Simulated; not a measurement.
# One crystal, many levels of theory: MoSO (2H monolayer (Janus)), part 2 of 2

Aim: the gap of MoSO (2H monolayer (Janus)) at several levels of theory on one structure, with the time that each takes.

Density functionals, hybrids and G0W0, plane waves, PAW. Known limits of the many-body steps: finite bands, screening cutoff and k mesh; no spin-orbit coupling in G0W0; screening cutoff under 40 eV in some runs; crude mesh.

So far. Step 5 (HSE06 on the 6×6×1 mesh): Over mesh and listed points the gap is 1.635 eV, from k = Γ to k = (0.333, 0.333, 0.000). The least direct gap found is 2.696 eV, at k = (0.333, 0.333, 0.000). HSE06 against PBE: 1.635 − 1.088 = +0.547 eV. The runs also differ in mesh (9×9×1 and 6×6×1), so how much of this comes from the functional alone is not known. The program's warnings for this run: metallic iterate.

In doubt: masses and optical values from hybrid runs of this build are listed as unsure (step 8), which bears on the screening that GW takes from such a start.

### Step 7. G0W0@PBE, 6×6×1 mesh, 435 empty bands, screening to 90 eV, PAW set soft_1 files

G0W0 replaces the xc potential by a self-energy built once from the orbitals of the start. Levels are corrected in the window of bands that the input names, at points of the mesh.

This step: G0W0 on PBE, plane waves, PAW; PAW set soft_1.

input.yaml

```yaml
crystal:
  lattice:
    - [3.0000149636, 0.0, 0.0]
    - [-1.5000074818, 2.5980891702, 0.0]
    - [0.0, 0.0, 28.8]
  atoms:
    - { symbol: Mo, position: [0.3333333333, 0.6666666667, 0.5083329186] }
    - { symbol: O, position: [0.6666666667, 0.3333333333, 0.5482210235] }
    - { symbol: S, position: [0.6666666667, 0.3333333333, 0.4517789765] }
  periodic: [true, true, false]
kpoints:
  mp_grid: { grid: [6, 6, 1] }
hamiltonian:
  xc: pbe
  pseudopotentials: { kind: paw, paw: { folder: soft_1 } }
scf:
  occupations: { method: fixed }
  convergence: { dr2_threshold: 1.0e-10 }
gw:
  n_empty_bands: 435
  ecut_chi: 90.0
  qp_bands: [v2, c2]
  qp_kpoints: band_edges
  screening: { model: contour_deformation }
```

Launch:

```sh
$ dft run input.yaml --threads 4 --pin off --max-ram 17510MiB --backend cpu --events-out ev --progress --plain --runs-dir out
```

Numbers of over 12 decimals in the logs are rounded to 6 here.

The program printed:

```text
[...]
Crystal: 3 atoms, lattice volume = 224.476 Å³
Basis set: ecut = 420 eV, 4249 PW (Γ)
Bands: 17, of which v1, the nominal top of the filled ones, is band 13 counted from 1 (12 counted from 0)
Symmetry: 6 space group operations
[...]
k-points: 7 of 36 (time reversal used)
[...]
1    15     -3.7560   -16.2713    -3.8988   -20.9844  0.7056    -2.9188    -2.9417  root
[...]
6    12     -8.8157   -22.7555     3.6944   -18.8000  0.6743    -9.0795    -9.0768  root
     6    13     -6.8360   -20.2551     0.7549   -19.4652  0.7183    -6.8710    -6.8709  root
     6    14     -4.7091   -16.5379    -3.7950   -21.1175  0.7124    -3.9064    -3.9246  root
     6    15     -3.0231   -14.0651    -4.5584   -19.4439  0.7052    -2.1776    -2.2027  root
[key lines of the parts left out:]
SCF converged after 15 iterations
Free energy (F): -6426.993180 eV
Fermi energy:    -5.797122 eV
```

Wall time 2.7 min (4 threads of Arm Neoverse V2, shared host); peak memory 3.4 GiB; 9.3 min of CPU time.

Numbers from this step:

```yaml
bands_summed: 448
plane_waves_in_the_screening_matrix: 447
g0w0_gap_over_the_corrected_points: 1.880 eV
k_of_the_valence_top: 0, 0, 0
k_of_the_conduction_bottom: 0.3333, 0.3333, 0
starting_gap_on_the_mesh: 1.088 eV
z_at_the_valence_top: 0.7089
z_at_the_conduction_bottom: 0.7124
least_direct_g0w0_gap_over_the_corrected_points: 2.946 eV
```

Over 6 of 7 irreducible mesh points the G0W0 gap is 1.880 eV, from k = Γ to k = (0.333, 0.333, 0.000). The PBE gap of this run on the mesh is 1.088 eV. The two states that bound the G0W0 gap lie that far apart at the start, so the correction of the gap is 1.880 − 1.088 = +0.792 eV. The program's warnings for this run: metallic iterate.

### Step 8. G0W0@HSE06, 6×6×1 mesh, 202 empty bands, screening to 54 eV, PAW set soft_1 files

This step: G0W0 on HSE06, plane waves, PAW; PAW set soft_1.

input.yaml, as its differences from that of step 7:

```diff
@@ -13,3 +13,3 @@
 hamiltonian:
-  xc: pbe
+  xc: hse06
   pseudopotentials: { kind: paw, paw: { folder: soft_1 } }
@@ -17,6 +17,5 @@
   occupations: { method: fixed }
-  convergence: { dr2_threshold: 1.0e-10 }
 gw:
-  n_empty_bands: 435
-  ecut_chi: 90.0
+  n_empty_bands: 202
+  ecut_chi: 54.0
   qp_bands: [v2, c2]
```

The program printed:

```text
[...]
Crystal: 3 atoms, lattice volume = 224.476 Å³
Basis set: ecut = 420 eV, 4249 PW (Γ)
Bands: 17, of which v1, the nominal top of the filled ones, is band 13 counted from 1 (12 counted from 0)
Symmetry: 6 space group operations
[...]
k-points: 7 of 36 (time reversal used)
[...]
1    14     -3.8428   -14.2548    -3.5528   -18.5868  0.7555    -3.0501    -3.0637  root
     1    15     -3.5899   -15.8832    -3.5076   -20.2537  0.7455    -2.7094    -2.7271  root
[...]
6    12     -9.8838   -22.4727     3.4754   -19.4382  0.7201    -9.4476    -9.4429  root
     6    13     -7.4431   -20.0980     0.8867   -19.5854  0.7556    -7.0709    -7.0689  root
     6    14     -4.7471   -16.4167    -3.3034   -20.6187  0.7517    -3.8319    -3.8484  root
     6    15     -2.7134   -13.5156    -4.0995   -18.3605  0.7478    -1.9524    -1.9681  root
[key lines of the parts left out:]
Free energy (F): -6429.029041 eV
Fermi energy:    -6.381900 eV
```

The job ended after 2.1 min (4 threads; peak memory 2.5 GiB).

This step gave:

```yaml
bands_summed: 215
plane_waves_in_the_screening_matrix: 197
g0w0_gap_over_the_corrected_points: 2.111 eV
k_of_the_valence_top: 0, 0, 0
k_of_the_conduction_bottom: 0.3333, 0.3333, 0
starting_gap_on_the_mesh: 1.635 eV
z_at_the_valence_top: 0.7502
z_at_the_conduction_bottom: 0.7517
least_direct_g0w0_gap_over_the_corrected_points: 3.221 eV
```

Over 6 of 7 irreducible mesh points the G0W0 gap is 2.111 eV, from k = Γ to k = (0.333, 0.333, 0.000). The HSE06 gap of this run on the mesh is 1.635 eV. The two states that bound the G0W0 gap lie that far apart at the start, so the correction of the gap is 2.111 − 1.635 = +0.476 eV. G0W0@HSE06 against G0W0@PBE with 215 bands (a further run, in the table below): 2.111 − 1.913 = +0.198 eV, with the same mesh, files and cutoffs, and both edges at the same k points. The program's warnings for this run: metallic iterate.

### Step 9. Gap and time by level

Each gap is the least one over the points named; times are wall times on shared hosts, not benchmarks. A G0W0 time includes the run's own self-consistent start. Runs with listed points see these and the mesh alone, so an edge that moves elsewhere is missed. Rows marked * are further runs, not shown as steps, whose inputs differ from the G0W0 step on the same start in the columns given; solver thresholds can differ too.

```
     level   mesh       files, cutoff  bands summed, screening                            points  gap (eV)  valence top      conduction bottom  least direct gap (eV)     time
       PBE  9×9×1  soft_1 PAW, 420 eV                        -                     mesh and path     1.088            Γ  (0.333, 0.333, 0.000)                  2.041      4 s
   PBE+SOC  9×9×1  soft_1 PAW, 420 eV                        -                     mesh and path     1.083            Γ  (0.333, 0.333, 0.000)                  2.028     17 s
    r2SCAN  9×9×1  soft_1 PAW, 500 eV                        -            mesh and listed points     1.180            Γ  (0.333, 0.333, 0.000)                  2.246    5.8 s
     HSE06  6×6×1  soft_1 PAW, 420 eV                        -            mesh and listed points     1.635            Γ  (0.333, 0.333, 0.000)                  2.696     32 s
      PBE0  6×6×1  soft_1 PAW, 420 eV                        -            mesh and listed points     2.317            Γ  (0.333, 0.333, 0.000)                  3.385     28 s
 G0W0@PBE*  6×6×1  soft_1 PAW, 420 eV                84, 27 eV    6 of 7 irreducible mesh points     2.120            Γ  (0.333, 0.333, 0.000)                  2.953     11 s
 G0W0@PBE*  6×6×1  soft_1 PAW, 420 eV               215, 54 eV    6 of 7 irreducible mesh points     1.913            Γ  (0.333, 0.333, 0.000)                  2.941     34 s
  G0W0@PBE  6×6×1  soft_1 PAW, 420 eV               448, 90 eV    6 of 7 irreducible mesh points     1.880            Γ  (0.333, 0.333, 0.000)                  2.946  2.7 min
 G0W0@PBE*  6×6×1  soft_1 PAW, 420 eV              812, 135 eV    6 of 7 irreducible mesh points     1.900            Γ  (0.333, 0.333, 0.000)                  2.961   10 min
 G0W0@PBE*  9×9×1  soft_1 PAW, 420 eV               215, 54 eV  10 of 12 irreducible mesh points     1.916            Γ  (0.333, 0.333, 0.000)                  2.941    100 s
 G0W0@PBE*  3×3×1  soft_1 PAW, 420 eV               215, 54 eV     all 3 irreducible mesh points     1.780            Γ  (0.333, 0.333, 0.000)                  2.776    9.9 s
G0W0@HSE06  6×6×1  soft_1 PAW, 420 eV               215, 54 eV    6 of 7 irreducible mesh points     2.111            Γ  (0.333, 0.333, 0.000)                  3.221  2.1 min
```

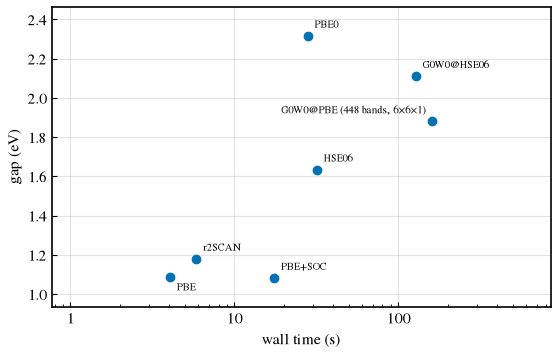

Gap against wall time for the runs shown as steps.

### Step 10. Outcome

| Quantity | Value |
| --- | --- |
| PBE, over mesh and path | 1.088 eV |
| PBE+SOC, over mesh and path | 1.083 eV |
| r2SCAN, over mesh and listed points | 1.180 eV |
| HSE06, over mesh and listed points | 1.635 eV |
| PBE0, over mesh and listed points | 2.317 eV |
| G0W0@PBE (448 bands, 6×6×1), over 6 of 7 irreducible mesh points | 1.880 eV |
| G0W0@HSE06, over 6 of 7 irreducible mesh points | 2.111 eV |
| known limits | finite bands, screening cutoff and k mesh; no spin-orbit coupling in G0W0; screening cutoff under 40 eV in some runs; crude mesh |

**Reading.** The rows run from 1.083 eV (PBE+SOC) to 2.317 eV (PBE0). They differ in mesh, plane-wave cutoff, bands and screening cutoff of G0W0 and the points over which the gap was sought as well as in level, so only pairs that share these are like for like. PBE+SOC against PBE: 1.083 − 1.088 = −0.005 eV, with the same mesh, set of files (read in its fully relativistic form for the spin-orbit run) and cutoff, and both edges at the same k points. PBE0 against HSE06: 2.317 − 1.635 = +0.682 eV, with the same mesh, files and cutoff, and both edges at the same k points. G0W0@HSE06 against G0W0@PBE with 215 bands: 2.111 − 1.913 = +0.198 eV, with the same mesh, files and cutoffs, and both edges at the same k points. G0W0@PBE (448 bands, 6×6×1) moves the gap of its own start on the mesh by 1.880 − 1.088 = +0.792 eV, between the same two levels. Both edges that PBE shows over mesh and path lie at k points where levels were corrected. Levels at other points were not corrected, so a lower G0W0 gap elsewhere in the zone is not ruled out. G0W0@HSE06 moves the gap of its own start on the mesh by 2.111 − 1.635 = +0.476 eV, between the same two levels. Both edges that HSE06 shows over mesh and listed points lie at k points where levels were corrected. Levels at other points were not corrected, so a lower G0W0 gap elsewhere in the zone is not ruled out. What spin-orbit coupling does to the G0W0 levels was not computed, so no sum with the G0W0 gap is formed. For G0W0@PBE: from 84 bands and 27 eV to 812 bands and 135 eV the gap moves by 1.900 − 2.120 = −0.220 eV (rung by rung 2.120, 1.913, 1.880, 1.900 eV); bands and screening cutoff rise together, so their parts are not told apart. The gap turns back along the series (2.120, 1.913, 1.880, 1.900 eV), so no line is drawn and the limit is not known. The other G0W0 rows are shown at one basis each (215 bands), so their distance from the limit is not known here. With the 9×9×1 mesh in place of the 6×6×1 mesh and all else as in the G0W0@PBE row with 215 bands, the gap differs by 1.916 − 1.913 = +0.003 eV, and that of the start by 1.088 − 1.088 = +0.000 eV. With the 3×3×1 mesh in place of the 6×6×1 mesh and all else as in the G0W0@PBE row with 215 bands, the gap differs by 1.780 − 1.913 = −0.133 eV, and that of the start by 1.099 − 1.088 = +0.011 eV. For G0W0@PBE (448 bands, 6×6×1): the program's warnings for this run: metallic iterate. For G0W0@HSE06: the program's warnings for this run: metallic iterate. For the further run with 84 bands on the 6×6×1 mesh, the program warns: metallic iterate. For the further run with 215 bands on the 6×6×1 mesh, the program warns: metallic iterate. For the further run with 812 bands on the 6×6×1 mesh, the program warns: metallic iterate. For the further run with 215 bands on the 9×9×1 mesh, the program warns: metallic iterate. For the further run with 215 bands on the 3×3×1 mesh, the program warns: metallic iterate. The G0W0 runs are scalar-relativistic. G0W0 is shown with one set of atomic data (soft_1 PAW), so the error from the files is not known here. A screening cutoff under 40 eV is crude: G0W0@PBE with 84 bands at 27 eV. The 3×3×1 mesh is crude for this cell: the images of its supercell lie only 9 Å apart.

[Paths, hosts, dates, memory and timing lines, banners, echoed tables and standing remarks are left out of the program output.]

[Logs are printed without paths, hosts, clocks, repeated set-up lines and the standing remarks that a program may print on its own settings, such as how far it seeks lower states.]

[Runs of the session that timed out or met a known fault of the program may be left out.]

[Cells called generated may have been cut or substituted from an entry of the Crystallography Open Database or the Materials Project.]

[Hosts, paths, dates, database ids (printed as entryN), source tags and the programs' standing remarks are cut or masked in the printed files.]
